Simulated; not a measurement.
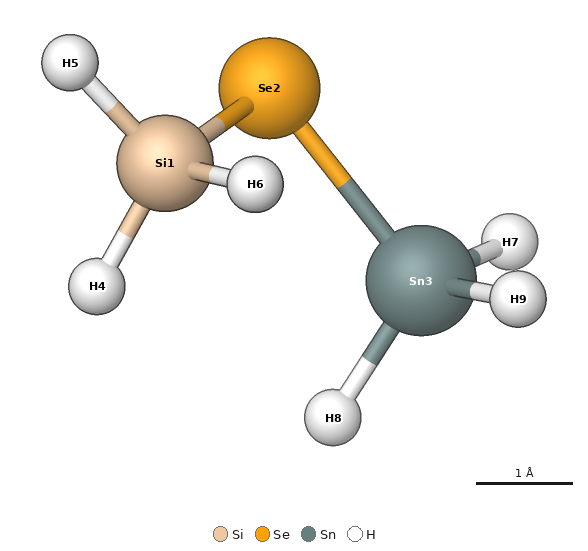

**Figure 1.** The structure as given in the input (ball-and-stick view, seen at a tilt; atoms are numbered from 1 in the order of the input). Sticks mark near contacts. Bond lengths as drawn: H–Si 1.49 Å, H–Sn 1.72 Å, Se–Si 2.30 Å and Se–Sn 2.58 Å.

# Run report: SnSiH₆Se, nudged elastic band

The run: nudged elastic band of SnSiH₆Se, SMILES [SiH3][Se][SnH3]. Method and program: RKS B3LYP/def2-SVP.

It belongs to a series of runs on one base structure; here: band between the two ends. Figures and captions count atoms from 1; the log counts them from 0 in places.

### Output
```
Engine: dft, x86_64-unknown-linux-gnu
Functional definition: B3LYP
  parameter a0 = 0.2
  parameter ax = 0.72
  parameter ac = 0.81
  exchange = (1 - a0 - ax)*slater_x + ax*b88_x + a0*exact_x
  correlation = (1 - ac)*vwn_rpa_c + ac*lyp_c
1202 factors; integrals over basis functions are off by at most 3.3e-4 eV
mean field evaluation 1: about -79149.4308 eV, gradient 1.4e1 eV
mean field evaluation 2: about -79149.7830 eV, gradient 9.6e0 eV
mean field evaluation 4: about -79150.0683 eV, gradient 5.8e-1 eV
mean field evaluation 8: about -79150.0745 eV, gradient 1.3e-2 eV
mean field -79150.07454148 eV, -2908.7115895519 hartree, gradient 3.9e-5 eV, S^2 0.000000; 0 other end points of the search recorded, 0 dependent functions left out
the calculation of the forces begins
reference -79150.07483213 eV, -2908.7116002333 hartree; 38, 38 occupied and 68, 68 virtual orbitals, 1202 factors
1202 factors; integrals over basis functions are off by at most 3.8e-4 eV
mean field evaluation 16: about -79150.0218 eV, gradient 4.1e0 eV
mean field -79150.07450797 eV, -2908.7115883204 hartree, gradient 3.9e-5 eV, S^2 0.000000; 0 other end points of the search recorded, 0 dependent functions left out
[... from here on the field's lines of each further geometry are left out, up to the last ...]
NEB iter   1: max|band force component| = 1.224e0 eV/Å  barrier→ = 0.2032 eV  barrier← = 0.2032 eV  Δτ_max = 0.2000 Å  (190 SCF iters)
NEB iter   2: max|band force component| = 5.013e-1 eV/Å  barrier→ = 0.0585 eV  barrier← = 0.0585 eV  Δτ_max = 0.1228 Å  (168 SCF iters)
NEB iter   3: max|band force component| = 1.917e-1 eV/Å  barrier→ = 0.0294 eV  barrier← = 0.0294 eV  Δτ_max = 0.0791 Å  (146 SCF iters)
NEB iter   4: max|band force component| = 1.764e-1 eV/Å  barrier→ = 0.0195 eV  barrier← = 0.0195 eV  Δτ_max = 0.0305 Å  (150 SCF iters)
NEB iter   5: max|band force component| = 1.145e-1 eV/Å  barrier→ = 0.0159 eV  barrier← = 0.0159 eV  Δτ_max = 0.1147 Å  (138 SCF iters)
the calculation of the forces begins
reference -79150.07276587 eV, -2908.7115242996 hartree; 38, 38 occupied and 68, 68 virtual orbitals, 1202 factors
1202 factors; integrals over basis functions are off by at most 3.7e-4 eV
mean field -79150.06335523 eV, -2908.7111784649 hartree, gradient 5.0e-5 eV, S^2 0.000000; 1 other end points of the search recorded, 0 dependent functions left out
the calculation of the forces begins
reference -79150.06364844 eV, -2908.7111892402 hartree; 38, 38 occupied and 68, 68 virtual orbitals, 1202 factors
NEB iter   6: max|band force component| = 2.546e-2 eV/Å  barrier→ = 0.0112 eV  barrier← = 0.0112 eV  Δτ_max = 0.0000 Å  (285 SCF iters)
```

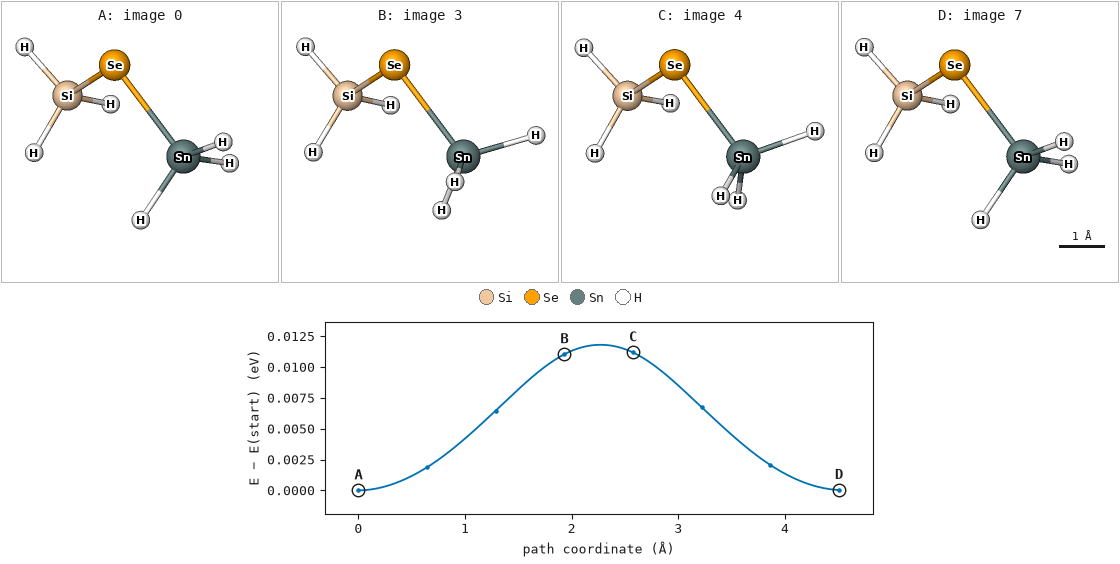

**Figure 2.** Images of the last band (counted from 0; ball-and-stick, seen at a tilt) above the energy along the path; the line is a cubic interpolation that uses the forces. The highest image is number 4, 0.011 eV above the start and 0.011 eV above the end; start and end have the same energy. The path is 4.51 Å long. The band converged in 6 iterations.

```
Total energy: -79150.06364844 eV, -2908.7111892402 hartree
Atom 0 at    -0.545569     1.558505    -0.777130 Å, force     0.001483    -0.015923     0.011286 eV/Å
Atom 1 at     0.898716    -0.124457    -1.394259 Å, force    -0.013965     0.017488     0.002560 eV/Å
Atom 2 at     0.622748    -1.594378     0.709377 Å, force    -0.001209    -0.001860     0.006531 eV/Å
Atom 3 at    -1.940289     1.059076    -0.605309 Å, force     0.001656    -0.002818    -0.003758 eV/Å
Atom 4 at    -0.506497     2.551125    -1.886342 Å, force     0.005413     0.001219    -0.010711 eV/Å
Atom 5 at    -0.126411     2.218177     0.493240 Å, force     0.008041    -0.000849    -0.000450 eV/Å
Atom 6 at     2.090929    -1.575591     1.602136 Å, force     0.001624     0.001774    -0.004023 eV/Å
Atom 7 at     0.257231    -3.190267     0.191128 Å, force     0.004503    -0.001806    -0.004673 eV/Å
Atom 8 at    -0.662357    -0.948491     1.650058 Å, force    -0.007547     0.002774     0.003238 eV/Å
Dipole moment:    -0.093314    -0.087113     0.255483 e Å
this run last wrote the band of iteration 6 to [file]
```

### The last band as extended XYZ (Å, eV, eV/Å)
```
9
Properties=species:S:1:pos:R:3:forces:R:3 image=0 energy=-79150.07454
Si   -0.8641    1.2076   -1.0708   -0.0001   0.0011  -0.0009
Se    1.3189    0.5202   -0.8447   -0.0007   0.0036  -0.0037
Sn    0.9523   -1.2034    1.0367   -0.0014  -0.0045   0.0057
H    -1.7618    0.0805   -1.4574   -0.0013  -0.0024  -0.0023
H    -0.8603    2.2341   -2.1497    0.0013  -0.0003   0.0004
H    -1.3883    1.8100    0.1893    0.0002   0.0022   0.0019
H     2.5100   -1.8472    1.3552    0.0013   0.0002  -0.0006
H    -0.1275   -2.4287    0.4989    0.0002  -0.0002  -0.0004
H     0.3094   -0.4193    2.4254    0.0003   0.0002  -0.0001
9
Properties=species:S:1:pos:R:3:forces:R:3 image=1 energy=-79150.07266
Si   -0.8038    1.3156   -0.9966    0.0138  -0.0003  -0.0027
Se    1.2871    0.3566   -0.9594   -0.0106   0.0036  -0.0028
Sn    0.8880   -1.3250    0.9544    0.0031   0.0066  -0.0025
H    -1.8762    0.3121   -1.2588    0.0017  -0.0070  -0.0024
H    -0.7712    2.3088   -2.1060   -0.0035  -0.0009   0.0026
H    -1.1168    2.0090    0.2862   -0.0002  -0.0006   0.0033
H     2.4558   -1.8174    1.4462    0.0028  -0.0049   0.0031
H    -0.0236   -2.6661    0.3838   -0.0056   0.0005  -0.0042
H     0.0493   -0.5399    2.2331   -0.0014   0.0028   0.0056
9
Properties=species:S:1:pos:R:3:forces:R:3 image=2 energy=-79150.06807
Si   -0.7252    1.4040   -0.9179    0.0191  -0.0095   0.0053
Se    1.2238    0.1927   -1.1058   -0.0239   0.0101   0.0037
Sn    0.8124   -1.4239    0.8631   -0.0027   0.0039   0.0035
H    -1.9360    0.5411   -1.0357   -0.0023  -0.0129  -0.0071
H    -0.7051    2.3836   -2.0394    0.0059  -0.0008  -0.0034
H    -0.7977    2.1327    0.3809    0.0018   0.0036   0.0038
H     2.3527   -1.7707    1.5351    0.0081  -0.0003  -0.0032
H     0.0665   -2.8640    0.2940   -0.0050   0.0004  -0.0095
H    -0.2029   -0.6419    2.0086   -0.0009   0.0055   0.0068
9
Properties=species:S:1:pos:R:3:forces:R:3 image=3 energy=-79150.06350
Si   -0.6397    1.4857   -0.8448    0.0047  -0.0137   0.0135
Se    1.0897    0.0234   -1.2571   -0.0155   0.0164   0.0013
Sn    0.7242   -1.5157    0.7824   -0.0031  -0.0033   0.0055
H    -1.9623    0.7967   -0.8212    0.0013  -0.0064  -0.0054
H    -0.6135    2.4681   -1.9635    0.0066   0.0021  -0.0098
H    -0.4639    2.2025    0.4512    0.0043  -0.0003  -0.0016
H     2.2321   -1.6860    1.5862    0.0044  -0.0020  -0.0045
H     0.1588   -3.0445    0.2382    0.0014   0.0019  -0.0042
H    -0.4369   -0.7764    1.8114   -0.0041   0.0052   0.0052
9
Properties=species:S:1:pos:R:3:forces:R:3 image=4 energy=-79150.06336
Si   -0.5456    1.5585   -0.7771    0.0015  -0.0159   0.0113
Se    0.8987   -0.1245   -1.3943   -0.0140   0.0175   0.0026
Sn    0.6227   -1.5944    0.7094   -0.0012  -0.0019   0.0065
H    -1.9403    1.0591   -0.6053    0.0017  -0.0028  -0.0038
H    -0.5065    2.5511   -1.8863    0.0054   0.0012  -0.0107
H    -0.1264    2.2182    0.4932    0.0080  -0.0008  -0.0004
H     2.0909   -1.5756    1.6021    0.0016   0.0018  -0.0040
H     0.2572   -3.1903    0.1911    0.0045  -0.0018  -0.0047
H    -0.6624   -0.9485    1.6501   -0.0075   0.0028   0.0032
9
Properties=species:S:1:pos:R:3:forces:R:3 image=5 energy=-79150.06779
Si   -0.4408    1.6242   -0.7137    0.0045  -0.0204  -0.0051
Se    0.6784   -0.2291   -1.4968   -0.0114   0.0197   0.0123
Sn    0.5058   -1.6616    0.6427   -0.0049   0.0016   0.0021
H    -1.8594    1.3104   -0.3785   -0.0050  -0.0018  -0.0012
H    -0.3980    2.6219   -1.8185    0.0031  -0.0028  -0.0052
H     0.2076    2.2006    0.4995    0.0139  -0.0002   0.0047
H     1.9191   -1.4582    1.5996    0.0055   0.0086  -0.0017
H     0.3602   -3.2915    0.1263    0.0028  -0.0043  -0.0069
H    -0.8843   -1.1629    1.5222   -0.0085  -0.0004   0.0012
9
Properties=species:S:1:pos:R:3:forces:R:3 image=6 energy=-79150.07247
Si   -0.3271    1.6849   -0.6544    0.0024  -0.0085  -0.0103
Se    0.4614   -0.2818   -1.5507   -0.0012   0.0105   0.0034
Sn    0.3757   -1.7220    0.5867   -0.0028   0.0017  -0.0067
H    -1.7218    1.5407   -0.1461   -0.0016  -0.0018   0.0021
H    -0.3013    2.6732   -1.7684   -0.0013   0.0010   0.0042
H     0.5296    2.1745    0.4646    0.0069  -0.0031   0.0012
H     1.7115   -1.3523    1.6036    0.0020   0.0066   0.0014
H     0.4608   -3.3435    0.0335    0.0016  -0.0058   0.0025
H    -1.1004   -1.4200    1.4141   -0.0059  -0.0006   0.0022
9
Properties=species:S:1:pos:R:3:forces:R:3 image=7 energy=-79150.07451
Si   -0.2713    1.7043   -0.6125    0.0007   0.0019  -0.0032
Se    0.3626   -0.2811   -1.5839    0.0013  -0.0074   0.0009
Sn    0.3100   -1.7419    0.5404   -0.0005   0.0010  -0.0003
H    -1.6249    1.6086    0.0074   -0.0007   0.0029   0.0018
H    -0.2965    2.7077   -1.7126   -0.0004   0.0006   0.0010
H     0.6950    2.1389    0.4378   -0.0011   0.0026   0.0014
H     1.4427   -1.1405    1.6859   -0.0005  -0.0008   0.0000
H     0.7436   -3.3137    0.0077    0.0006   0.0001  -0.0016
H    -1.2727   -1.7286    1.2127    0.0009  -0.0009   0.0000
```

The run was set up as follows.

### The input
```yaml
crystal:
  periodic: [false, false, false]
  atoms:
    - { symbol: Si, position_ang: [-0.864124, 1.207588, -1.07082] }
    - { symbol: Se, position_ang: [1.318861, 0.520152, -0.844667] }
    - { symbol: Sn, position_ang: [0.952292, -1.20344, 1.036708] }
    - { symbol: H, position_ang: [-1.761787, 0.08055, -1.457439] }
    - { symbol: H, position_ang: [-0.860329, 2.234082, -2.14967] }
    - { symbol: H, position_ang: [-1.388254, 1.809963, 0.189348] }
    - { symbol: H, position_ang: [2.510027, -1.847197, 1.355164] }
    - { symbol: H, position_ang: [-0.127548, -2.428723, 0.498873] }
    - { symbol: H, position_ang: [0.309363, -0.419276, 2.425403] }
basis:
  gaussian: { orbitals: def2-SVP }
hamiltonian:
  xc: b3lyp
neb:
  order_check: false
  images: 6
  f_tol: 0.03
  max_iterations: 60
  initial_path: idpp
  climbing: false
  final_atoms:
    - { symbol: Si, position_ang: [-0.73378696, 1.3710991, -0.96469385] }
    - { symbol: Se, position_ang: [0.52424177, -0.48070146, -1.48933205] }
    - { symbol: Sn, position_ang: [0.78386552, -1.41508061, 0.89995512] }
    - { symbol: H, position_ang: [-2.03121773, 0.9960766, -0.33089225] }
    - { symbol: H, position_ang: [-0.99226412, 2.06840018, -2.25487804] }
    - { symbol: H, position_ang: [-0.00788729, 2.28793397, -0.03825073] }
    - { symbol: H, position_ang: [1.61242254, -0.27271502, 1.88244889] }
    - { symbol: H, position_ang: [1.70058136, -2.85316561, 0.7157424] }
    - { symbol: H, position_ang: [-0.76745408, -1.74814815, 1.5628005] }
```

Command:
```bash
dft run input.yaml --threads 2 --pin off --max-ram 3072MiB --backend cpu --events-out ev --progress --plain --runs-dir out
```

### Summary

- outcome: converged
- highest image above the start: 0.011 eV
- highest image above the end: 0.011 eV
- hardware: 2 threads of Intel Xeon @ 2.90GHz (Ice Lake), 16 GiB of memory available, shared host
- wall time: 2.5 min (CPU time 4.9 min)
- peak memory: 0.29 GiB

### Remarks

Whether the highest image is a saddle point, and of what order, was not checked.
